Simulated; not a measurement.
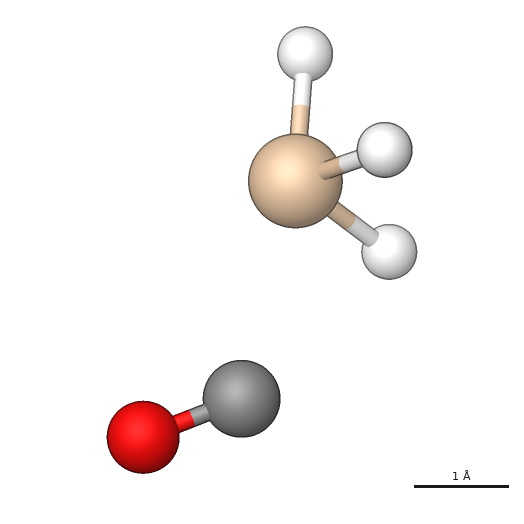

Rendered structure (ball-and-stick style). Colours: oxygen red, carbon grey, silicon light orange, hydrogen white.

The species has charge −1 and is a spin singlet. The computed structure is the end point of a PBE0-D4/def2-TZVPD optimisation. No frequency run is at hand to confirm it as a minimum.

What is the molecular formula?

Answer. CH3OSi(-), 6 atoms: 1 carbon, 3 hydrogen, 1 oxygen and 1 silicon. Judged by distances it falls into 2 fragments: CO, SiH3.

Count the bonded pairs by element.

Answer. 3 Si–H, 1 C–O. Sticks follow a distance rule.

Cost: the PBE0-D4/def2-TZVPD run behind this (6 atoms in its input) took 21 s of wall time on 2 threads of Arm Neoverse V1. The host was shared, and the program was a development build.
